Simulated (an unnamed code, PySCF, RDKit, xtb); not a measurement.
**Isomers of C5H8N2Si, a sample narrowed down**

A sample of isomers of C5H8N2Si is drawn. Aim: find which of them has the lowest free energy at 298.15 K, then its properties. The sample is small against all isomers, and the most stable one of this formula need not be in it.

Plan: many cheap relaxations first (GFN2-xTB), then density-functional screening, relaxation at B3LYP-D3(BJ)/def2-SVP, vibrations (at GFN2-xTB) and a final energy. The numbers are computed, not measured.

### 1 Drawing up candidates

Isomers were taken from a list of plausible structures; this is a sample, not all of them. That gives 14 candidates.

| label | SMILES | spin |
| --- | --- | --- |
| c227 | CN[Si@]1(C#N)C=CC1 | singlet |
| c324 | C#C[Si@H](CC#N)NC | singlet |
| c409 | CC#C[Si@H](N)CC#N | singlet |
| c468 | C#C[Si@H](N)CCC#N | singlet |
| c489 | C=Cc1nccn1[SiH3] | singlet |
| c520 | C=N[Si@H](C#N)C1CC1 | singlet |
| c522 | N#CCC[C@H]([SiH3])C#N | singlet |
| c544 | Cc1cnncc1[SiH3] | singlet |
| c554 | Cc1cc([SiH3])cnn1 | singlet |
| c600 | C=C[Si@H](C)/N=C\C#N | singlet |
| c694 | C=Cc1cnn([SiH3])c1 | singlet |
| c741 | C#CC[Si@](C)(N)C#N | singlet |
| c792 | C=Cc1cn([SiH3])cn1 | singlet |
| c951 | [SiH3]Cc1ncccn1 | singlet |

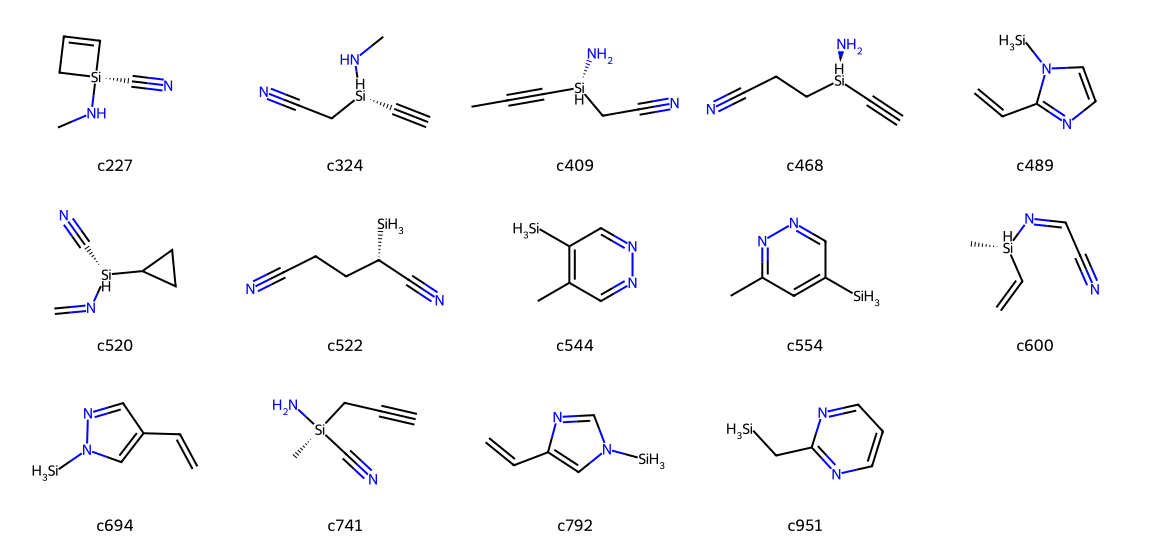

Structural formulas of the candidates.

Candidates are built by distance geometry, with a force field where one applies, in up to four conformers (letters a to d).

### 2 First filter: tight binding

All 40 starts are relaxed the same way. One of them, c600c (taken from a list of plausible isomers, embedded by distance geometry and MMFF94), in full:

start.xyz reads:

```xyz
16
c600c
C     -0.176513    -2.999330     0.818943
C      0.008004    -2.130679     1.844026
C      0.020975     0.891063     1.541877
C      3.264270    -0.095712     0.494973
C      3.736468     0.859258     1.505911
N      2.188563    -0.729836     0.542745
N      4.078133     1.589770     2.362523
Si     1.014675    -0.640076     1.813554
H     -0.810797    -3.886408     0.915220
H      0.270236    -2.840352    -0.179097
H     -0.479493    -2.352212     2.747054
H      1.784679    -0.579474     3.132294
H      0.681045     1.765751     1.551359
H     -0.486410     0.868196     0.568392
H     -0.732593     1.023118     2.339301
H      3.988760    -0.205444    -0.377417
```

On the command line:

```bash
$ xtb start.xyz --gfn 2 --opt
```

Output, cut to the lines that bear on the results:

```text
* xtb version 6.7.1
[...]
          :  # basis functions                  46          :
[...]
          :  # electrons                        42          :
[...]
          :  Hamiltonian                  GFN2-xTB          :
[...]
          :  net charge                          0          :
          :  unpaired electrons                  0          :
[...]
   *** convergence criteria satisfied after 14 iterations ***
[...]
   *** GEOMETRY OPTIMIZATION CONVERGED AFTER 46 ITERATIONS ***
[...]
   *** convergence criteria satisfied after 3 iterations ***
[...]
         ::                     SUMMARY                     ::
         :::::::::::::::::::::::::::::::::::::::::::::::::::::
         :: total energy             -22.249880369033 Eh    ::
         :: gradient norm              0.000627820315 Eh/a0 ::
         :: HOMO-LUMO gap              1.961420414400 eV    ::
         ::.................................................::
         :: SCC energy               -22.648677960401 Eh    ::
         :: -> isotropic ES            0.028855750889 Eh    ::
         :: -> anisotropic ES          0.006319751548 Eh    ::
         :: -> anisotropic XC          0.032711059844 Eh    ::
         :: -> dispersion             -0.011712574949 Eh    ::
         :: repulsion energy           0.398797591368 Eh    ::
         :: add. restraining           0.000000000000 Eh    ::
         :: total charge               0.000000000000 e     ::
         :::::::::::::::::::::::::::::::::::::::::::::::::::::
[...]
        21        2.0000           -0.3872245             -10.5369 (HOMO)
        22                         -0.3151437              -8.5755 (LUMO)
[...]
          | TOTAL ENERGY              -22.249880369033 Eh   |
          | GRADIENT NORM               0.000627820315 Eh/α |
          | HOMO-LUMO GAP               1.961420414400 eV   |
           -------------------------------------------------
[...]
```

### 3 Distinct minima at GFN2-xTB

40 of the 40 relaxations converged. 40 distinct structures remain, the lowest 22 here:

| label | start | SMILES after | spin | energy (kcal/mol) |
| --- | --- | --- | --- | --- |
| c489a | drawn | C=Cc1nccn1[SiH3] | singlet | 0.0 |
| c792b | drawn | C=Cc1cn([SiH3])cn1 | singlet | 1.0 |
| c792a | drawn | C=Cc1cn([SiH3])cn1 | singlet | 1.1 |
| c951a | drawn | [SiH3]Cc1ncccn1 | singlet | 11.8 |
| c694b | drawn | C=Cc1cnn([SiH3])c1 | singlet | 14.6 |
| c694a | drawn | C=Cc1cnn([SiH3])c1 | singlet | 14.6 |
| c544a | drawn | Cc1cnncc1[SiH3] | singlet | 31.6 |
| c554a | drawn | Cc1cc([SiH3])cnn1 | singlet | 31.9 |
| c522a | drawn | N#CCC[C@H]([SiH3])C#N | singlet | 54.2 |
| c522b | drawn | N#CCC[C@H]([SiH3])C#N | singlet | 54.8 |
| c522c | drawn | N#CCC[C@H]([SiH3])C#N | singlet | 54.8 |
| c522d | drawn | N#CCC[C@H]([SiH3])C#N | singlet | 55.7 |
| c409c | drawn | CC#C[Si@H](N)CC#N | singlet | 61.9 |
| c409d | drawn | CC#C[Si@H](N)CC#N | singlet | 62.0 |
| c409b | drawn | CC#C[Si@H](N)CC#N | singlet | 62.0 |
| c409a | drawn | CC#C[Si@H](N)CC#N | singlet | 62.7 |
| c520d | drawn | C=N[Si@H](C#N)C1CC1 | singlet | 70.6 |
| c520c | drawn | C=N[Si@H](C#N)C1CC1 | singlet | 71.0 |
| c520a | drawn | C=N[Si@H](C#N)C1CC1 | singlet | 71.0 |
| c520b | drawn | C=N[Si@H](C#N)C1CC1 | singlet | 71.1 |
| c324c | drawn | C#C[Si@H](CC#N)NC | singlet | 71.7 |
| c324b | drawn | C#C[Si@H](CC#N)NC | singlet | 71.7 |

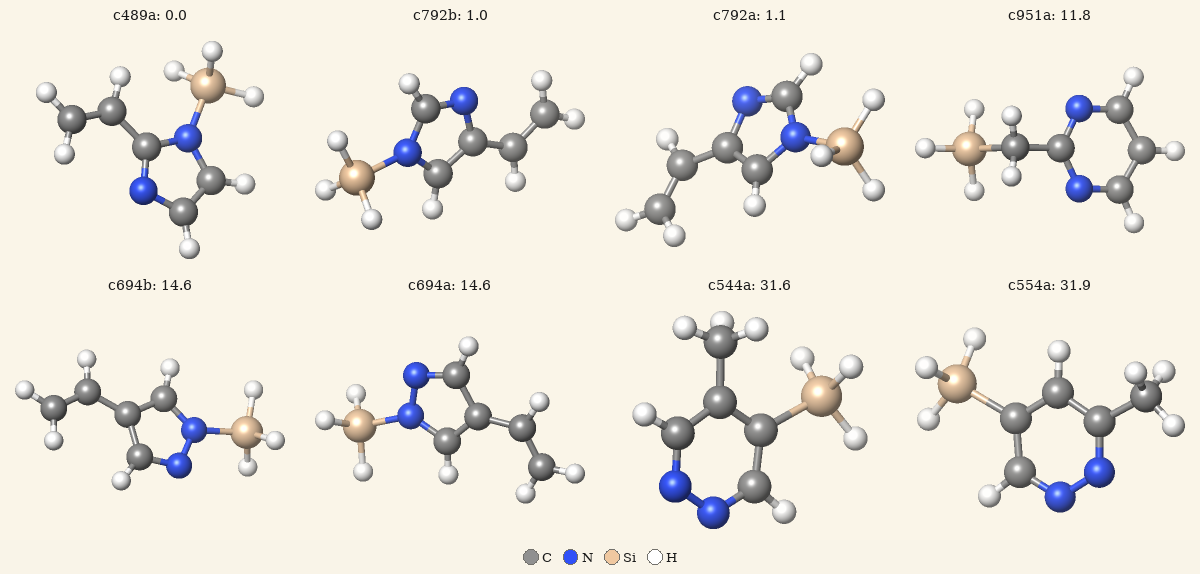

The 8 lowest minima that did not fall apart, with their GFN2-xTB energies in kcal/mol.

### 4 Screening with a density functional

A choice of the minima (the low ones first, few conformers of a pattern, up to a cap) and the lowest that fell apart get a single point at r2SCAN-D4/def2-SVP on the tight-binding geometry, and one at HF/STO-3G for comparison. The lowest singlets are also tried as triplets at the same geometry (label ending in t). The first, c489a:

input.yaml reads:

```yaml
crystal:
  periodic: [false, false, false]
  atoms:
    - symbol: C
      position_ang: [-0.195700, -1.378463, -1.706485]
    - symbol: C
      position_ang: [-0.417668, -0.975349, -0.459930]
    - symbol: C
      position_ang: [0.641937, -0.663306, 0.463677]
    - symbol: C
      position_ang: [2.564444, -0.360724, 1.335282]
    - symbol: C
      position_ang: [1.653370, -0.054225, 2.299408]
    - symbol: N
      position_ang: [1.923455, -0.737251, 0.201147]
    - symbol: "N"
      position_ang: [0.407370, -0.243564, 1.755341]
    - symbol: Si
      position_ang: [-1.123989, 0.011414, 2.567161]
    - symbol: H
      position_ang: [0.811644, -1.484803, -2.069076]
    - symbol: H
      position_ang: [-0.999539, -1.607463, -2.383739]
    - symbol: H
      position_ang: [-1.423375, -0.861219, -0.075695]
    - symbol: H
      position_ang: [3.634864, -0.335698, 1.380795]
    - symbol: H
      position_ang: [1.775285, 0.276862, 3.309998]
    - symbol: H
      position_ang: [-1.854091, 1.039810, 1.826846]
    - symbol: H
      position_ang: [-0.776711, 0.457977, 3.912113]
    - symbol: H
      position_ang: [-1.835286, -1.266191, 2.587672]
basis:
  gaussian:
    orbitals: def2-SVP
hamiltonian:
  xc: {name: r2SCAN}
  dispersion: d4
scf:
  lower_state_search: off
```

On the command line:

```bash
$ dft run input.yaml --threads 4 --pin off --max-ram 7830MiB --events-out events.jsonl --progress --plain --runs-dir runs
```

Output, cut to the lines that bear on the results:

```text
Warning: RAYON_NUM_THREADS=4 ignored (pool sized by the plan → 4); use --threads N
Functional definition: r2SCAN
  name "r2SCAN"
[...]
1794 factors; their error is unknown
[...]
mean field -16158.38604651 eV, -593.8097346619 hartree, gradient 9.5e-6 eV, S^2 0.000000; 0 other end points of the search recorded, 0 dependent functions left out
reference -16158.38605821 eV, -593.8097350917 hartree; 33, 33 occupied and 123, 123 virtual orbitals, 1794 factors
Total energy: -16158.50990085 eV, -593.8142862247 hartree
Checks for a lower state left out: stability, starts, cluster_reference, orbital_swaps, neighbouring_geometries, increment
```

Run time: 2.5 s. Hardware: 4 threads of Arm Neoverse V1, shared host; peak memory 0.22 GiB.

Relative energies in kcal/mol, each column from its lowest structure that stays in one piece:

| label | SMILES | spin | GFN2-xTB | HF/STO-3G | r2SCAN-D4/def2-SVP |
| --- | --- | --- | --- | --- | --- |
| c951a | [SiH3]Cc1ncccn1 | singlet | 11.8 | 0.0 | 0.0 |
| c489a | C=Cc1nccn1[SiH3] | singlet | 0.0 | 6.6 | 3.1 |
| c792b | C=Cc1cn([SiH3])cn1 | singlet | 1.0 | 6.3 | 3.2 |
| c792a | C=Cc1cn([SiH3])cn1 | singlet | 1.1 | 6.7 | 4.8 |
| c694b | C=Cc1cnn([SiH3])c1 | singlet | 14.6 | 13.8 | 16.0 |
| c694a | C=Cc1cnn([SiH3])c1 | singlet | 14.6 | 13.9 | 16.6 |
| c489at | C=Cc1nccn1[SiH3] | triplet | – | – | 71.9 |
| c792bt | C=Cc1cn([SiH3])cn1 | triplet | – | – | 79.2 |
| c951at | [SiH3]Cc1ncccn1 | triplet | – | – | 81.1 |

### 5 Relaxing the best candidates

4 candidates are relaxed at B3LYP-D3(BJ)/def2-SVP (chosen among the lowest in one piece, one conformer a pattern). The first, c951a:

input.yaml reads:

```yaml
basis:
  gaussian:
    orbitals: def2-SVP
crystal:
  periodic: [false, false, false]
  atoms:
    - {symbol: C, position_ang: [2.750092, -0.093875, 1.131244]}
    - {symbol: C, position_ang: [1.278071, -0.171684, 1.076109]}
    - {symbol: C, position_ang: [-0.724606, 0.334451, 2.007237]}
    - {symbol: C, position_ang: [-1.390576, -0.359578, 1.007209]}
    - {symbol: C, position_ang: [-0.583077, -0.958395, 0.050959]}
    - {symbol: "N", position_ang: [0.591325, 0.428702, 2.046240]}
    - {symbol: "N", position_ang: [0.733575, -0.869864, 0.081635]}
    - {symbol: Si, position_ang: [3.419390, -1.554583, 2.172249]}
    - {symbol: H, position_ang: [3.018193, -2.815643, 1.549826]}
    - {symbol: H, position_ang: [4.879107, -1.436292, 2.189153]}
    - {symbol: H, position_ang: [2.884855, -1.464640, 3.530305]}
    - {symbol: H, position_ang: [3.154972, -0.151715, 0.123228]}
    - {symbol: H, position_ang: [3.047654, 0.844760, 1.593578]}
    - {symbol: H, position_ang: [-1.256785, 0.836127, 2.806697]}
    - {symbol: H, position_ang: [-2.465120, -0.429934, 0.975603]}
    - {symbol: H, position_ang: [-0.997716, -1.528654, -0.771811]}
magnetization:
  spin_polarized: false
hamiltonian:
  xc: {name: B3LYP}
  dispersion: d3bj
scf:
  lower_state_search: "off"
relax:
  f_tol: 0.006
```

On the command line:

```bash
$ dft run input.yaml --threads 4 --pin off --max-ram 7830MiB --events-out events.jsonl --progress --plain --runs-dir runs
```

Output, cut to the lines that bear on the results:

```text
Warning: RAYON_NUM_THREADS=4 ignored (pool sized by the plan → 4); use --threads N
[...]
Functional definition: B3LYP
  name "B3LYP"
[...]
1770 factors; integrals over basis functions are off by at most 6.6e-4 eV
[...]
mean field -16164.67843222 eV, -594.0409755715 hartree, gradient 4.2e-6 eV, S^2 0.000000; 0 other end points of the search recorded, 0 dependent functions left out
[...]
Atom 12 at     3.065596     0.829682     1.618785 Å, force    -0.000178    -0.000009     0.000226 eV/Å
Atom 13 at    -1.316859     0.861976     2.799300 Å, force     0.000560     0.000100     0.000626 eV/Å
Atom 14 at    -2.515038    -0.409656     0.958600 Å, force    -0.000162     0.000276    -0.000213 eV/Å
Atom 15 at    -1.055602    -1.520679    -0.795360 Å, force     0.000619    -0.000524    -0.000249 eV/Å
Dipole moment:    -0.354652     0.042566    -0.054090 e Å
Checks for a lower state left out: stability, starts, cluster_reference, orbital_swaps, neighbouring_geometries, increment
```

Wall time 23 s (4 threads of Arm Neoverse V1, shared host); peak memory 0.44 GiB.

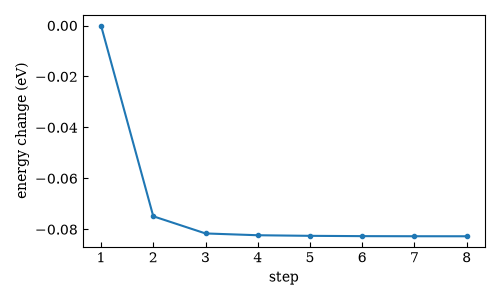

Energy along the run, all evaluated steps.

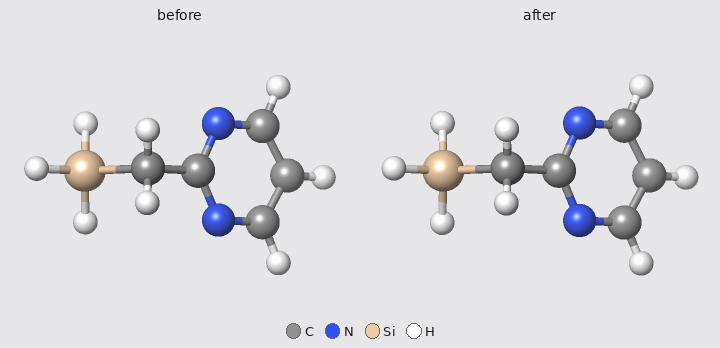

Before and after, at one scale.

After the run. Bond lengths: C1–C2 1.497 Å, C3–C4 1.396 Å, C4–C5 1.396 Å, C2–N6 1.343 Å, C3–N6 1.332 Å, C2–N7 1.343 Å, C5–N7 1.333 Å, C1–Si8 1.904 Å, Si8–H9 1.491 Å, Si8–H10 1.493 Å, Si8–H11 1.490 Å, C1–H12 1.100 Å, C1–H13 1.100 Å, C3–H14 1.097 Å, C4–H15 1.091 Å, C5–H16 1.097 Å. Some angles: C1–C2–N6 117.4°, C1–C2–N7 117.5°, N6–C2–N7 125.1°, C2–C1–Si8 111.9°, C3–C4–C5 116.0°, C4–C3–N6 122.3°, C4–C5–N7 122.3°, C2–N6–C3 117.1°, C2–N7–C5 117.1°, C2–C1–H12 109.8°.

### 6 Ranking at B3LYP-D3(BJ)/def2-SVP

| label | spin | r2SCAN-D4/def2-SVP (kcal/mol) | B3LYP-D3(BJ)/def2-SVP, relaxed (kcal/mol) | time |
| --- | --- | --- | --- | --- |
| c951a | singlet | 0.0 | 0.0 | 23 s |
| c792b | singlet | 3.2 | 3.1 | 20 s |
| c489a | singlet | 3.1 | 3.1 | 20 s |
| c694b | singlet | 16.0 | 15.7 | 25 s |

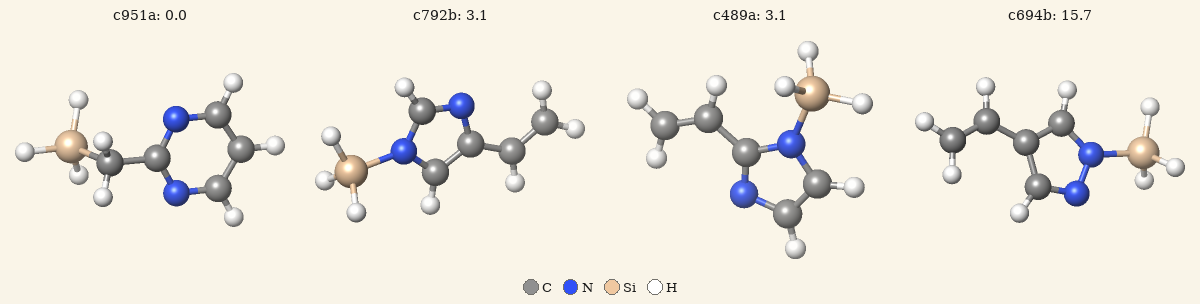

The relaxed structures, with energies at B3LYP-D3(BJ)/def2-SVP in kcal/mol.

### 7 Vibrations and thermal terms

The lowest few in one piece go on as finalists (c694b drops out). In this search the thermal terms come from GFN2-xTB at its own nearest minimum. The first, c951a:

start.xyz reads:

```xyz
16
c951a
C      2.752860    -0.112617     1.144867
C      1.258288    -0.174474     1.076912
C     -0.759932     0.354287     2.002473
C     -1.426535    -0.343317     0.993735
C     -0.616793    -0.951218     0.032895
N      0.568859     0.440771     2.050985
N      0.712994    -0.873188     0.068498
Si     3.477164    -1.545030     2.168817
H      3.096147    -2.850896     1.559555
H      4.965147    -1.431338     2.193589
H      2.958494    -1.487871     3.564900
H      3.174563    -0.177250     0.130910
H      3.065596     0.829682     1.618785
H     -1.316859     0.861976     2.799300
H     -2.515038    -0.409656     0.958600
H     -1.055602    -1.520679    -0.795360
```

On the command line:

```bash
$ xtb start.xyz --gfn 2 --ohess tight
```

Output, cut to the lines that bear on the results:

```text
[...]
         ::                     SUMMARY                     ::
         :::::::::::::::::::::::::::::::::::::::::::::::::::::
         :: total energy             -22.349538417306 Eh    ::
         :: gradient norm              0.000105220203 Eh/a0 ::
         :: HOMO-LUMO gap              2.713215751504 eV    ::
         ::.................................................::
         :: SCC energy               -22.677028469932 Eh    ::
         :: -> isotropic ES            0.032194746044 Eh    ::
         :: -> anisotropic ES          0.004287463520 Eh    ::
         :: -> anisotropic XC          0.021085974349 Eh    ::
         :: -> dispersion             -0.013054012982 Eh    ::
         :: repulsion energy           0.327490052626 Eh    ::
         :: add. restraining           0.000000000000 Eh    ::
         :: total charge              -0.000000000000 e     ::
         :::::::::::::::::::::::::::::::::::::::::::::::::::::
[...]
          | TOTAL ENERGY              -22.349538417321 Eh   |
          | TOTAL ENTHALPY            -22.224987356276 Eh   |
          | TOTAL FREE ENERGY         -22.267898446724 Eh   |
          | GRADIENT NORM               0.000105167408 Eh/α |
[...]
```

### 8 Thermal terms of the finalists

As xtb prints them, at 298.15 K, with its own treatment of low modes:

| label | SMILES | spin | lowest mode (cm⁻¹) | zero-point (kcal/mol) | G − E (kcal/mol) |
| --- | --- | --- | --- | --- | --- |
| c951a | [SiH3]Cc1ncccn1 | singlet | 39 | 72.2 | 51.2 |
| c792b | C=Cc1cn([SiH3])cn1 | singlet | 52 | 72.2 | 50.9 |
| c489a | C=Cc1nccn1[SiH3] | singlet | 87 | 72.3 | 51.3 |

### 9 The final energy

Each finalist gets a single point at CCSD(T)/def2-SVP + MP2/def2-TZVPP - MP2/def2-SVP.

c951a, CCSD(T)/def2-SVP:

input.yaml reads:

```yaml
crystal:
  periodic: [false, false, false]
  atoms:
    - {symbol: C, position_ang: [2.752860, -0.112617, 1.144867]}
    - {symbol: C, position_ang: [1.258288, -0.174474, 1.076912]}
    - {symbol: C, position_ang: [-0.759932, 0.354287, 2.002473]}
    - {symbol: C, position_ang: [-1.426535, -0.343317, 0.993735]}
    - {symbol: C, position_ang: [-0.616793, -0.951218, 0.032895]}
    - {symbol: "N", position_ang: [0.568859, 0.440771, 2.050985]}
    - {symbol: "N", position_ang: [0.712994, -0.873188, 0.068498]}
    - {symbol: Si, position_ang: [3.477164, -1.545030, 2.168817]}
    - {symbol: H, position_ang: [3.096147, -2.850896, 1.559555]}
    - {symbol: H, position_ang: [4.965147, -1.431338, 2.193589]}
    - {symbol: H, position_ang: [2.958494, -1.487871, 3.564900]}
    - {symbol: H, position_ang: [3.174563, -0.177250, 0.130910]}
    - {symbol: H, position_ang: [3.065596, 0.829682, 1.618785]}
    - {symbol: H, position_ang: [-1.316859, 0.861976, 2.799300]}
    - {symbol: H, position_ang: [-2.515038, -0.409656, 0.958600]}
    - {symbol: H, position_ang: [-1.055602, -1.520679, -0.795360]}
basis:
  gaussian: {orbitals: def2-SVP}
correlation: {method: ccsd_t, frozen_orbitals: {C: 1, "N": 1, H: 0, Si: 5}}
```

On the command line:

```bash
$ dft run input.yaml --threads 4 --pin off --max-ram 7830MiB --events-out events.jsonl --progress --plain --runs-dir runs
```

Output, cut to the lines that bear on the results:

```text
Warning: RAYON_NUM_THREADS=4 ignored (pool sized by the plan → 4); use --threads N
Functional definition: HF
  name "HF"
[...]
1595 factors; integrals over basis functions are off by at most 1.5e-3 eV
[...]
mean field -16095.82031357 eV, -591.5104863848 hartree, gradient 2.0e-6 eV, S^2 0.000000; 0 other end points of the search recorded, 0 dependent functions left out; unrestricted orbitals would lower it
12 core orbitals not correlated: weight in the atoms' cores, before any rotation towards them, 1.000 or more for the frozen orbitals, at most 0.000 for the correlated occupied ones
reference -16095.82031357 eV, -591.5104863848 hartree; 21, 21 occupied and 123, 123 virtual orbitals, 1595 factors
second order -29.17255531 eV of doubles, -0.00000000 eV of singles
cycle   1  -29.60370992 eV  change   -4.3e-1 eV  update   1.4e-1
[...]
cycle   9  -30.74837632 eV  change   -1.3e-5 eV  update   4.0e-5
perturbative correction -1.29273126 eV, -0.0475069974 hartree
Total energy: -16127.86142114 eV, -592.6879753698 hartree
```

Run time: 47 s. Hardware: 4 threads of Arm Neoverse V1, shared host; peak memory 1.6 GiB.

### 10 c951a at MP2/def2-TZVPP

input.yaml, as its differences from that of step 9:

```diff
@@ -8,4 +8,4 @@
     - {symbol: C, position_ang: [-0.616793, -0.951218, 0.032895]}
-    - {symbol: "N", position_ang: [0.568859, 0.440771, 2.050985]}
-    - {symbol: "N", position_ang: [0.712994, -0.873188, 0.068498]}
+    - {symbol: N, position_ang: [0.568859, 0.440771, 2.050985]}
+    - {symbol: N, position_ang: [0.712994, -0.873188, 0.068498]}
     - {symbol: Si, position_ang: [3.477164, -1.545030, 2.168817]}
@@ -20,3 +20,3 @@
 basis:
-  gaussian: {orbitals: def2-SVP}
-correlation: {method: ccsd_t, frozen_orbitals: {C: 1, "N": 1, H: 0, Si: 5}}
+  gaussian: {orbitals: def2-TZVPP}
+correlation: {method: mp2, frozen_orbitals: {C: 1, "N": 1, H: 0, Si: 5}}
```

On the command line:

```bash
$ dft run input.yaml --threads 4 --pin off --max-ram 7830MiB --events-out events.jsonl --progress --plain --runs-dir runs
```

Output, cut to the lines that bear on the results:

```text
Warning: RAYON_NUM_THREADS=4 ignored (pool sized by the plan → 4); use --threads N
Functional definition: HF
  name "HF"
[...]
2220 factors; integrals over basis functions are off by at most 1.1e-3 eV
[...]
mean field -16107.78343818 eV, -591.9501231055 hartree, gradient 2.7e-6 eV, S^2 0.000000; 0 other end points of the search recorded, 0 dependent functions left out; unrestricted orbitals would lower it
12 core orbitals not correlated: weight in the atoms' cores, before any rotation towards them, 1.000 or more for the frozen orbitals, at most 0.000 for the correlated occupied ones
reference -16107.78343818 eV, -591.9501231055 hartree; 21, 21 occupied and 338, 338 virtual orbitals, 2220 factors
second order -35.66651684 eV of doubles, -0.00000000 eV of singles
Total energy: -16143.44995502 eV, -593.2608434238 hartree
```

Wall time 15 s (4 threads of Arm Neoverse V1, shared host); peak memory 1.5 GiB.

(Continued in part 2 of 2.)
